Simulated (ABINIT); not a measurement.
# GeCl2 (P-3m1): third-order response

Which lines does GeCl2 (P-3m1) show in Raman and infrared spectra?

Method: DFT LDA, scalar-relativistic, plane waves, HGH norm-conserving pseudopotentials, in ABINIT 10.8.3.

The structure was built from a prototype and need not be the compound's stable phase.

**1. Starting point**

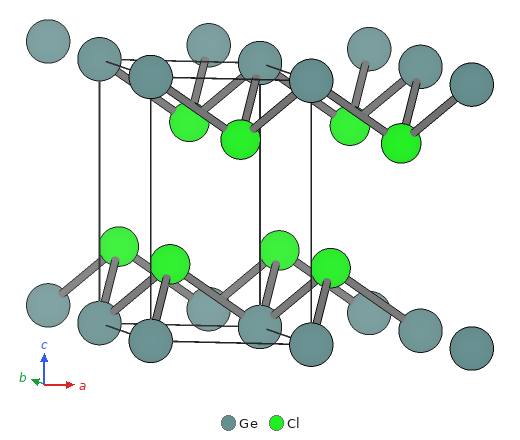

Start, viewed slightly off an axis; germanium teal, chlorine green. 2×2×1 cells are drawn. Bonds to atoms that aren't drawn are left out. Some periodic images of atoms are drawn too.

**2. A probe with smearing**

A first run with smearing and empty bands tells whether the crystal has a gap, which decides between fixed occupations and smearing later on.

Contents of probe.abi:

```
# ground state
tolvrs 1.0d-08
prtden 1
prtwf 1

# basis, mesh and filling
ecut 24.0
ixc 7
ngkpt 6 6 4
nshiftk 1
shiftk 0.0 0.0 0.0
istwfk *1
occopt 7
tsmear 0.005
nband 15
nstep 100
diemac 9.0
prtebands 0
prtgsr 0

# cell and atoms
acell 3*1.0 Angstrom
rprim 
    3.929501834 0.0 0.0
    -1.964750917 3.403048412 0.0
    0.0 0.0 6.36579
ntypat 2
znucl 32 17
natom 3
typat 1 2 2
xred 
    0.0 0.0 0.0
    1/3 2/3 0.25
    2/3 1/3 0.75
pp_dirpath "./pseudo"
pseudos "Ge.hgh, Cl.hgh"
```

Started as:

```
> OMP_NUM_THREADS=1 mpirun -n 4 abinit probe.abi > probe.log
```

Numbers of over 12 decimals in the logs are rounded to 6 here.

probe.abo, the main output file:

```text
[banners, grids, parts of the stress and lines that vanish by symmetry left out]
- input  file    -> probe.abi
- output file    -> probe.abo
- root for input  files -> probei
[...]
Symmetries : space group P-3 m 1 (#164); Bravais hP (primitive hexag.)
[...]
mpw =        3273          nfft =       69984          nkpt =          24
[...]
== DATASET  1 ==================================================================
[...]
cutoff_energies: {ecut:  24.0, pawecutdg:  -1.0, }
[...]
Exchange-correlation functional for the present dataset will be:
  LDA: Perdew-Wang 92 LSD fit to Ceperley-Alder data - ixc=7
[...]
ETOT  1  -33.829176141033    -3.383E+01 3.693E-02 1.151E+03
 ETOT  2  -33.947586678762    -1.184E-01 1.994E-02 4.131E+02
 ETOT  3  -34.023779343622    -7.619E-02 1.550E-03 1.752E+01
 ETOT  4  -34.026471736282    -2.692E-03 1.667E-04 2.646E-01
 ETOT  5  -34.026497014378    -2.528E-05 8.956E-05 2.421E-02
[...]
ETOT  9  -34.026500077431    -5.540E-11 6.369E-05 2.287E-08
 ETOT 10  -34.026500077434    -2.998E-12 2.980E-05 6.884E-11
 At SCF step   10       vres2   =  6.88E-11 < tolvrs=  1.00E-08 =>converged.
[...]
sigma(1 1)=  2.26050032E-04  sigma(3 2)=  0.00000000E+00
  sigma(2 2)=  2.26050032E-04  sigma(3 1)=  0.00000000E+00
  sigma(3 3)=  2.52242546E-04  sigma(2 1)=  0.00000000E+00
[...]
convergence: {deltae: -2.998E-12, res2:  6.884E-11, residm:  2.980E-05, diffor: null, }
etotal    :  -3.40265001E+01
[...]
sigma(1 1)=  2.26050032E-04  sigma(3 2)=  0.00000000E+00
  sigma(2 2)=  2.26050032E-04  sigma(3 1)=  0.00000000E+00
  sigma(3 3)=  2.52242546E-04  sigma(2 1)=  0.00000000E+00
[...]
- sigma(1 1)=  6.65062154E+00  sigma(3 2)=  0.00000000E+00
- sigma(2 2)=  6.65062155E+00  sigma(3 1)=  0.00000000E+00
- sigma(3 3)=  7.42123191E+00  sigma(2 1)=  0.00000000E+00
[...]
fcart      1.9339333393E-28  1.1165569342E-28 -1.1564823173E-18
           strten      2.2605003165E-04  2.2605003182E-04  2.5224254581E-04
================================================================================

[key lines of the parts left out:]
pressure_GPa:  -6.9075E+00
```

Run time: 8.1 s. Hardware: 4 MPI ranks of Arm Neoverse V2, shared host.

Read from the output:

```yaml
volume_per_atom: 28.38 Å³
pressure: -6.907 GPa
gap_on_the_k_mesh: 2.558 eV
```

A gap of 2.6 eV opens on this mesh, so the crystal is taken as an insulator; the printed pressure holds the stress of the finite basis too.

**3. Rough relaxation**

The typed start is rough, so a first relaxation with smearing and loose thresholds takes it towards rest cheaply.

Contents of prerelax.abi:

```
# relaxation
ionmov 2
optcell 2
dilatmx 1.15
chkdilatmx 0
ntime 40
tolmxf 3.0d-04
tolvrs 1.0d-10
prtwf 0
prtden 0
chksymtnons 0

# basis, mesh and filling
ecut 25.0
ecutsm 3.0
ixc 7
ngkpt 6 6 4
nshiftk 1
shiftk 0.0 0.0 0.0
istwfk *1
occopt 7
tsmear 0.005
nband 15
nstep 100
diemac 9.0
prtebands 0
prtgsr 0

# cell and atoms
acell 3*1.0 Angstrom
rprim 
    3.929501834 0.0 0.0
    -1.964750917 3.403048412 0.0
    0.0 0.0 6.36579
ntypat 2
znucl 32 17
natom 3
typat 1 2 2
xred 
    0.0 0.0 0.0
    1/3 2/3 0.25
    2/3 1/3 0.75
pp_dirpath "./pseudo"
pseudos "Ge.hgh, Cl.hgh"
```

Started as:

```
> OMP_NUM_THREADS=1 mpirun -n 4 abinit prerelax.abi > prerelax.log
```

prerelax.abo, the main output file:

```text
[banners, grids, parts of the stress and lines that vanish by symmetry left out]
- input  file    -> prerelax.abi
- output file    -> prerelax.abo
- root for input  files -> prerelaxi
[...]
Symmetries : space group P-3 m 1 (#164); Bravais hP (primitive hexag.)
[...]
mpw =        5264          nfft =      102400          nkpt =          24
[...]
== DATASET  1 ==================================================================
[...]
cutoff_energies: {ecut:  25.0, pawecutdg:  -1.0, }
[...]
Exchange-correlation functional for the present dataset will be:
  LDA: Perdew-Wang 92 LSD fit to Ceperley-Alder data - ixc=7
[...]
ETOT  1  -33.828304477364    -3.383E+01 3.450E-02 1.689E+03
 ETOT  2  -33.946263488613    -1.180E-01 2.478E-03 6.106E+02
 ETOT  3  -34.023011902060    -7.675E-02 1.558E-03 2.540E+01
 ETOT  4  -34.025679340607    -2.667E-03 7.805E-05 3.974E-01
[...]
ETOT  9  -34.034898337413     3.553E-14 7.429E-09 1.046E-12
 At SCF step    9       vres2   =  1.05E-12 < tolvrs=  1.00E-10 =>converged.
[...]
sigma(1 1)=  1.49067153E-07  sigma(3 2)=  0.00000000E+00
  sigma(2 2)=  1.49067308E-07  sigma(3 1)=  0.00000000E+00
  sigma(3 3)=  1.83198986E-06  sigma(2 1)=  0.00000000E+00
[...]
convergence: {deltae:  3.553E-14, res2:  1.046E-12, residm:  7.429E-09, diffor: null, }
etotal    :  -3.40348983E+01
[...]
At Broyd/MD step  12, gradients are converged :
[...]
sigma(1 1)=  1.49067153E-07  sigma(3 2)=  0.00000000E+00
  sigma(2 2)=  1.49067308E-07  sigma(3 1)=  0.00000000E+00
  sigma(3 3)=  1.83198986E-06  sigma(2 1)=  0.00000000E+00
[...]
- sigma(1 1)=  4.38570706E-03  sigma(3 2)=  0.00000000E+00
- sigma(2 2)=  4.38571161E-03  sigma(3 1)=  0.00000000E+00
- sigma(3 3)=  5.38990025E-02  sigma(2 1)=  0.00000000E+00
[...]
fcart     -6.0172558773E-28 -1.7370321505E-27 -0.0000000000E+00
           strten      1.4906715314E-07  1.4906730763E-07  1.8319898584E-06
================================================================================

[key lines of the parts left out:]
pressure_GPa:  -2.0890E-02
Total energy (etotal) [Ha]= -3.40348983374126E+01
```

It took 2.1 min on 4 MPI ranks.

The steps of the relaxation:

| step | energy less that of the first step (eV) | largest force (eV/Å) | volume (Å³) |
| --- | --- | --- | --- |
| 1 | 0.0000 | 0.8177 | 85.13 |
| 2 | -0.0569 | 0.7142 | 83.74 |
| 3 | -0.2235 | 0.2648 | 73.93 |
| 4 | -0.2313 | 0.0495 | 75.70 |
| 5 | -0.2317 | 0.0727 | 75.46 |
| 6 | -0.2321 | 0.0923 | 75.20 |
| 7 | -0.2335 | 0.1309 | 74.50 |
| 8 | -0.2364 | 0.1794 | 73.13 |
| 9 | -0.2405 | 0.2049 | 71.09 |
| 10 | -0.2449 | 0.1522 | 69.90 |
| 11 | -0.2496 | 0.0238 | 70.13 |
| 12 | -0.2501 | 0.0083 | 70.76 |

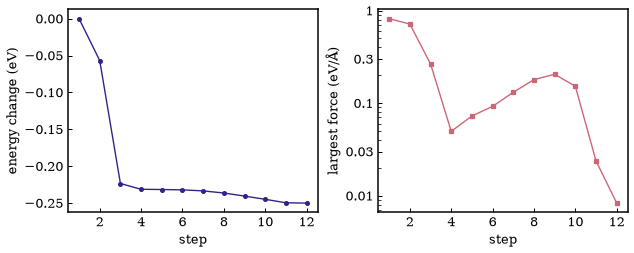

Energy and largest force along the relaxation.

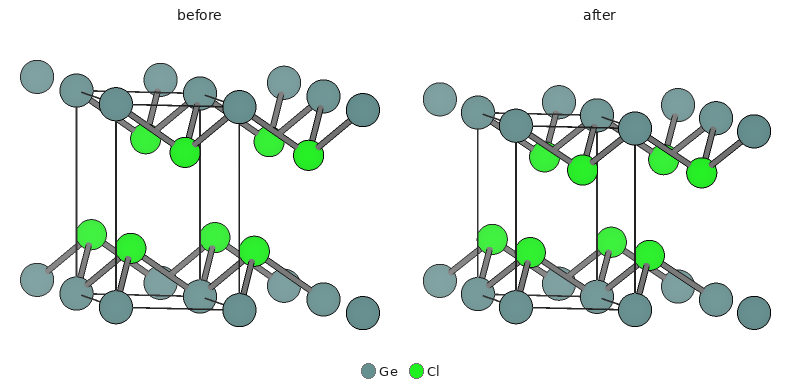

The structure before and after the relaxation, drawn at the same scale. Bonds to atoms that aren't drawn are left out.

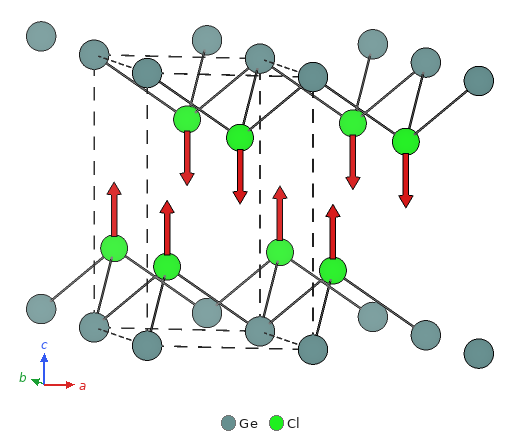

Displacements in the relaxation, exaggerated, measured against the changing cell; the longest in the cell stands for 0.04 Å. Bonds to atoms that aren't drawn are left out. 2×2×1 cells are drawn. Some periodic images of atoms are drawn too.

| conventional cell, symmetrised | before | after | change |
| --- | --- | --- | --- |
| a (Å) | 3.930 | 3.789 | -3.6 % |
| b (Å) | 3.930 | 3.789 | -3.6 % |
| c (Å) | 6.366 | 5.692 | -10.6 % |
| volume (Å³/atom) | 28.38 | 23.59 | -16.9 % |

The atoms that moved most (Å, as changes of fractional coordinates times the final cell):

```csv
atom,dx,dy,dz,length
Cl2,0.000,0.000,0.045,0.045
Cl3,0.000,0.000,-0.045,0.045
```

The relaxed structure:

```
Ge Cl
1.0
     3.78880    0.00000    0.00000
    -1.89440    3.28120    0.00000
     0.00000    0.00000    5.69171
Ge Cl
1 2
Direct
  0.00000 0.00000 0.00000
  0.33333 0.66667 0.25790
  0.66667 0.33333 0.74210
```

Numbers from this step:

```yaml
volume_per_atom: 23.59 Å³
pressure: -0.02089 GPa
gap_on_the_k_mesh: 2.095 eV
```

The volume changes by -16.9 % in this run and stands -16.9 % from the first cell.

**4. Rough relaxation**

The cell changed much, so the rough relaxation is repeated on a basis made for the new cell.

Changes to prerelax.abi since step 3:

```diff
@@ -31,5 +31,5 @@
 rprim 
-    3.929501834 0.0 0.0
-    -1.964750917 3.403048412 0.0
-    0.0 0.0 6.36579
+    3.78880079 0.0 0.0
+    -1.894400395 3.281197735 0.0
+    0.0 0.0 5.691705984
 ntypat 2
@@ -40,4 +40,4 @@
     0.0 0.0 0.0
-    1/3 2/3 0.25
-    2/3 1/3 0.75
+    1/3 2/3 0.2578992016
+    2/3 1/3 0.7421007984
 pp_dirpath "./pseudo"
```

prerelax.abo, the main output file:

```text
[banners, grids, parts of the stress and lines that vanish by symmetry left out]
- input  file    -> prerelax.abi
- output file    -> prerelax.abo
- root for input  files -> prerelaxi
[...]
Symmetries : space group P-3 m 1 (#164); Bravais hP (primitive hexag.)
[...]
mpw =        4395          nfft =       96000          nkpt =          24
[...]
== DATASET  1 ==================================================================
[...]
cutoff_energies: {ecut:  25.0, pawecutdg:  -1.0, }
[...]
Exchange-correlation functional for the present dataset will be:
  LDA: Perdew-Wang 92 LSD fit to Ceperley-Alder data - ixc=7
[...]
ETOT  1  -33.880671754280    -3.388E+01 3.014E-02 1.227E+03
 ETOT  2  -33.985868016026    -1.052E-01 7.659E-03 3.815E+02
 ETOT  3  -34.033906228927    -4.804E-02 1.241E-03 8.788E+00
 ETOT  4  -34.034888271782    -9.820E-04 2.442E-04 1.546E-01
 ETOT  5  -34.034896851489    -8.580E-06 7.454E-04 1.529E-02
[...]
ETOT  9  -34.034898309590    -1.003E-11 3.126E-05 2.690E-09
 ETOT 10  -34.034898309589     5.969E-13 2.807E-05 8.888E-12
 At SCF step   10       vres2   =  8.89E-12 < tolvrs=  1.00E-10 =>converged.
[...]
sigma(1 1)=  1.49005964E-07  sigma(3 2)=  0.00000000E+00
  sigma(2 2)=  1.49005623E-07  sigma(3 1)=  0.00000000E+00
  sigma(3 3)=  1.83215420E-06  sigma(2 1)=  0.00000000E+00
[...]
convergence: {deltae:  5.969E-13, res2:  8.888E-12, residm:  2.807E-05, diffor: null, }
etotal    :  -3.40348983E+01
[...]
At Broyd/MD step   1, gradients are converged :
[...]
sigma(1 1)=  1.49005964E-07  sigma(3 2)=  0.00000000E+00
  sigma(2 2)=  1.49005623E-07  sigma(3 1)=  0.00000000E+00
  sigma(3 3)=  1.83215420E-06  sigma(2 1)=  0.00000000E+00
[...]
- sigma(1 1)=  4.38390680E-03  sigma(3 2)=  0.00000000E+00
- sigma(2 2)=  4.38389678E-03  sigma(3 1)=  0.00000000E+00
- sigma(3 3)=  5.39038376E-02  sigma(2 1)=  0.00000000E+00
[...]
fcart      8.0230078326E-28  4.6320857305E-28 -0.0000000000E+00
           strten      1.4900596355E-07  1.4900562284E-07  1.8321542013E-06
================================================================================

[key lines of the parts left out:]
pressure_GPa:  -2.0891E-02
Total energy (etotal) [Ha]= -3.40348983095892E+01
```

It took 11 s on 4 MPI ranks.

Little changed from the start: no atom moved by 0.005 Å and no cell edge by 0.1 %.

The volume changes by +0.0 % in this run and stands -16.9 % from the first cell.

**5. Relaxation**

The harmonic expansion needs vanishing forces, and a free crystal bears no stress, so cell and atoms are brought to rest. Stress is more sensitive to the basis than forces are: the last 3 Ha under the cutoff are smoothed with ecutsm, and the cutoff is raised above that of the later runs.

Contents of relax.abi:

```
# relaxation
ionmov 2
optcell 2
dilatmx 1.08
ntime 40
tolmxf 1.0d-05
tolvrs 1.0d-14
prtwf 0
prtden 0
chksymtnons 0

# basis, mesh and filling
ecut 31.0
ecutsm 3.0
ixc 7
ngkpt 6 6 4
nshiftk 1
shiftk 0.0 0.0 0.0
istwfk *1
occopt 1
nband 9
nstep 100
diemac 9.0
prtebands 0
prtgsr 0

# cell and atoms
acell 3*1.0 Angstrom
rprim 
    3.788800793 0.0 0.0
    -1.894400397 3.281197737 0.0
    0.0 0.0 5.691705988
ntypat 2
znucl 32 17
natom 3
typat 1 2 2
xred 
    0.0 0.0 0.0
    1/3 2/3 0.2578992016
    2/3 1/3 0.7421007984
pp_dirpath "./pseudo"
pseudos "Ge.hgh, Cl.hgh"
```

Started as:

```
> OMP_NUM_THREADS=1 mpirun -n 4 abinit relax.abi > relax.log
```

relax.abo, the main output file:

```text
[banners, grids, parts of the stress and lines that vanish by symmetry left out]
- input  file    -> relax.abi
- output file    -> relax.abo
- root for input  files -> relaxi
[...]
Symmetries : space group P-3 m 1 (#164); Bravais hP (primitive hexag.)
[...]
mpw =        5033          nfft =       96000          nkpt =          24
[...]
== DATASET  1 ==================================================================
[...]
cutoff_energies: {ecut:  31.0, pawecutdg:  -1.0, }
[...]
Exchange-correlation functional for the present dataset will be:
  LDA: Perdew-Wang 92 LSD fit to Ceperley-Alder data - ixc=7
[...]
ETOT  1  -33.870591577661    -3.387E+01 5.156E-02 1.268E+03
 ETOT  2  -33.987661697990    -1.171E-01 1.091E-04 4.189E+02
 ETOT  3  -34.041620543639    -5.396E-02 1.199E-03 8.028E+00
 ETOT  4  -34.042472182666    -8.516E-04 2.555E-05 8.454E-02
 ETOT  5  -34.042476450412    -4.268E-06 2.040E-07 1.377E-02
[...]
At SCF step   13       vres2   =  1.79E-16 < tolvrs=  1.00E-14 =>converged.
[...]
sigma(1 1)=  1.41846877E-06  sigma(3 2)=  0.00000000E+00
  sigma(2 2)=  1.41846863E-06  sigma(3 1)=  0.00000000E+00
  sigma(3 3)=  3.68243832E-06  sigma(2 1)=  8.69816516E-14
[...]
convergence: {deltae:  2.842E-13, res2:  1.786E-16, residm:  9.511E-19, diffor: null, }
etotal    :  -3.40424775E+01
[...]
ETOT  1  -34.042477673041    -3.404E+01 2.501E-03 1.522E-03
[...]
At SCF step   10       vres2   =  3.15E-17 < tolvrs=  1.00E-14 =>converged.
[...]
sigma(1 1)=  9.98353739E-07  sigma(3 2)=  0.00000000E+00
  sigma(2 2)=  9.98353605E-07  sigma(3 1)=  0.00000000E+00
  sigma(3 3)=  3.20273215E-06  sigma(2 1)=  8.69514428E-14
[...]
convergence: {deltae:  5.187E-13, res2:  3.146E-17, residm:  2.659E-20, diffor: null, }
etotal    :  -3.40424778E+01
[...]
ETOT  1  -34.042475096479    -3.404E+01 3.185E-03 3.927E-02
[...]
At SCF step   10       vres2   =  8.79E-16 < tolvrs=  1.00E-14 =>converged.
[...]
sigma(1 1)= -1.14889231E-06  sigma(3 2)=  0.00000000E+00
  sigma(2 2)= -1.14889245E-06  sigma(3 1)=  0.00000000E+00
  sigma(3 3)=  6.83631946E-07  sigma(2 1)=  8.67968530E-14
[...]
convergence: {deltae: -3.126E-13, res2:  8.789E-16, residm:  6.249E-19, diffor: null, }
etotal    :  -3.40424787E+01
[...]
ETOT  1  -34.042478744678    -3.404E+01 1.291E-02 1.724E-05
[...]
At SCF step    9       vres2   =  2.61E-16 < tolvrs=  1.00E-14 =>converged.
[...]
sigma(1 1)= -1.15802341E-06  sigma(3 2)=  0.00000000E+00
  sigma(2 2)= -1.15802354E-06  sigma(3 1)=  0.00000000E+00
  sigma(3 3)=  6.00019063E-07  sigma(2 1)=  8.67955871E-14
[...]
convergence: {deltae:  4.263E-14, res2:  2.607E-16, residm:  5.225E-20, diffor: null, }
etotal    :  -3.40424787E+01
[...]
ETOT  1  -34.042477798304    -3.404E+01 1.579E-07 1.441E-02
[...]
sigma(1 1)= -4.77452171E-07  sigma(3 2)=  0.00000000E+00
  sigma(2 2)= -4.77452304E-07  sigma(3 1)=  0.00000000E+00
[...]
convergence: {deltae: -5.258E-13, res2:  2.863E-15, residm:  4.297E-19, diffor: null, }
etotal    :  -3.40424793E+01
[...]
ETOT  1  -34.042479157948    -3.404E+01 1.948E-10 1.704E-03
[...]
convergence: {deltae: -2.700E-13, res2:  1.470E-16, residm:  2.639E-20, diffor: null, }
etotal    :  -3.40424793E+01
[...]
ETOT  1  -34.042479287853    -3.404E+01 4.674E-10 2.306E-04
[...]
convergence: {deltae: -2.416E-13, res2:  2.670E-15, residm:  3.662E-19, diffor: null, }
etotal    :  -3.40424793E+01
[...]
ETOT  1  -34.042479301456    -3.404E+01 2.860E-09 3.894E-05
[...]
convergence: {deltae:  2.061E-13, res2:  3.432E-16, residm:  1.337E-20, diffor: null, }
etotal    :  -3.40424793E+01
[...]
ETOT  1  -34.042479244217    -3.404E+01 7.243E-09 8.901E-04
[...]
convergence: {deltae:  5.826E-13, res2:  8.381E-16, residm:  4.635E-20, diffor: null, }
etotal    :  -3.40424793E+01
[...]
ETOT  1  -34.042479125249    -3.404E+01 3.134E-05 2.036E-03
[...]
convergence: {deltae:  5.471E-13, res2:  2.942E-15, residm:  1.020E-19, diffor: null, }
etotal    :  -3.40424793E+01
[...]
ETOT  1  -34.042478873732    -3.404E+01 2.603E-05 3.948E-03
[...]
At SCF step    9       vres2   =  3.25E-15 < tolvrs=  1.00E-14 =>converged.
[...]
sigma(2 2)=  2.08535684E-07  sigma(3 1)=  0.00000000E+00
  sigma(3 3)=  2.54745996E-07  sigma(2 1)=  8.69422892E-14
[...]
convergence: {deltae: -1.137E-13, res2:  3.248E-15, residm:  2.779E-19, diffor: null, }
etotal    :  -3.40424793E+01
[...]
ETOT  1  -34.042479189154    -3.404E+01 1.403E-07 1.071E-03
[...]
ETOT  8  -34.042479348590    -7.105E-14 1.997E-17 4.954E-13
 ETOT  9  -34.042479348590    -1.705E-13 7.294E-19 2.100E-15
 At SCF step    9       vres2   =  2.10E-15 < tolvrs=  1.00E-14 =>converged.
[...]
sigma(1 1)=  8.84612592E-08  sigma(3 2)=  0.00000000E+00
  sigma(2 2)=  8.84611259E-08  sigma(3 1)=  0.00000000E+00
  sigma(3 3)=  9.46821191E-08  sigma(2 1)=  8.69498644E-14
[...]
convergence: {deltae: -1.705E-13, res2:  2.100E-15, residm:  7.294E-19, diffor: null, }
etotal    :  -3.40424793E+01
[...]
At Broyd/MD step  12, gradients are converged :
[...]
sigma(1 1)=  8.84612592E-08  sigma(3 2)=  0.00000000E+00
  sigma(2 2)=  8.84611259E-08  sigma(3 1)=  0.00000000E+00
  sigma(3 3)=  9.46821191E-08  sigma(2 1)=  8.69498644E-14
[...]
- sigma(1 1)=  2.60262010E-03  sigma(3 2)=  0.00000000E+00
- sigma(2 2)=  2.60261618E-03  sigma(3 1)=  0.00000000E+00
- sigma(3 3)=  2.78564412E-03  sigma(2 1)=  2.55815333E-09
[...]
fcart      9.5220635873E-28 -1.5335315612E-27 -5.6468863150E-22
           strten      8.8461259247E-08  8.8461125910E-08  9.4682119127E-08
================================================================================

[key lines of the parts left out:]
pressure_GPa:  -2.6636E-03
Total energy (etotal) [Ha]= -3.40424793485898E+01
```

The job ended after 75 s (4 MPI ranks).

The steps of the relaxation:

| step | energy less that of the first step (eV) | largest force (eV/Å) | volume (Å³) |
| --- | --- | --- | --- |
| 1 | 0.0000 | 0.0133 | 70.76 |
| 2 | 0.0000 | 0.0113 | 70.74 |
| 3 | 0.0000 | 0.0010 | 70.67 |
| 4 | 0.0000 | 0.0007 | 70.67 |
| 5 | 0.0000 | 0.0024 | 70.70 |
| 6 | -0.0001 | 0.0016 | 70.71 |
| 7 | -0.0001 | 0.0011 | 70.72 |
| 8 | -0.0001 | 0.0009 | 70.72 |
| 9 | -0.0001 | 0.0002 | 70.72 |
| 10 | -0.0001 | 0.0004 | 70.71 |
| 11 | -0.0001 | 0.0007 | 70.70 |
| 12 | -0.0001 | 0.0004 | 70.69 |

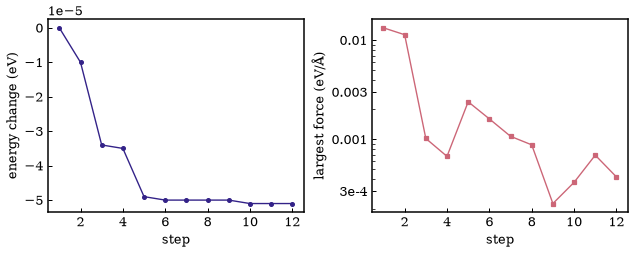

Energy and largest force along the relaxation.

```
conventional cell, symmetrised  before  after  change
                         a (Å)   3.789  3.791  +0.1 %
                         b (Å)   3.789  3.791  +0.1 %
                         c (Å)   5.692  5.680  -0.2 %
              volume (Å³/atom)   23.59  23.56  -0.1 %
```

The relaxed structure:

```
Ge Cl
1.0
     3.79089    0.00000    0.00000
    -1.89545    3.28301    0.00000
     0.00000    0.00000    5.67984
Ge Cl
1 2
Direct
  0.00000 0.00000 0.00000
  0.33333 0.66667 0.25776
  0.66667 0.33333 0.74224
```

Numbers from this step:

```yaml
volume_per_atom: 23.56 Å³
pressure: -0.002664 GPa
```

The volume changes by -0.1 % in this run and stands -17.0 % from the first cell.

[end of part 1 of 3]

[Host names and launcher messages were left out of these logs when they were recorded.]

[Logs are printed without paths, hosts, clocks, repeated set-up lines and the standing remarks that a program may print on its own settings, such as how far it seeks lower states.]

[Hosts, paths, dates, database ids (printed as entryN), source tags and the programs' standing remarks are cut or masked in the printed files.]
